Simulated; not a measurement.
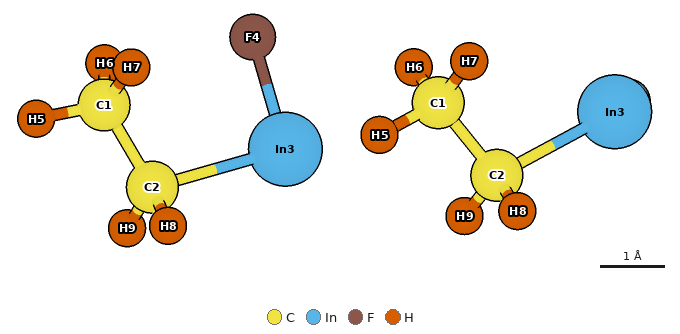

Two geometries of C₂H₅FIn (multiplicity 2) (coarse preliminary run), drawn at one scale. One is the start of a relaxation, the other its converged end. The picture is a ball-and-stick view, seen at a tilt.

The calculation used UKS PBE-D4/def2-SVP. (force threshold 0.03 eV/Å; at most 200 steps)

**Which geometry has the lower energy?**

The left one is the relaxed one. The start comes from a force field. After 21 accepted moves (22 points after the start) the energy has fallen by 80132.2 kcal/mol. Largest force component: 19000 eV/Å at the start, 0.021 eV/Å at the end. The line search rejected the trial step at point 7 of the run, counted from 0. The largest move after the best rigid fit is that of F4, 1.23 Å. By element the largest moves are F 1.23 Å, In 0.66 Å, H 0.49 Å, C 0.27 Å. Some distances before and after: In3–F4 0.300 → 2.023 Å, C1–H5 1.171 → 1.116 Å, C1–H6 1.066 → 1.108 Å, C2–In3 2.340 → 2.370 Å. Bond angles that change, for instance: C2–In3–F4 169.7° → 99.8°, In3–C2–H9 110.1° → 99.3°, C1–C2–H8 110.3° → 116.8°.

Time and hardware: the run behind this (9 atoms in its input) took 50 s of wall time on 4 threads of Intel Xeon at 2.8 GHz. The command was `dft run in.yaml --threads 4 --pin off --events-out ev --progress --plain --max-ram 10444MiB`. The host was shared, so the time is rough. The program was a development build.
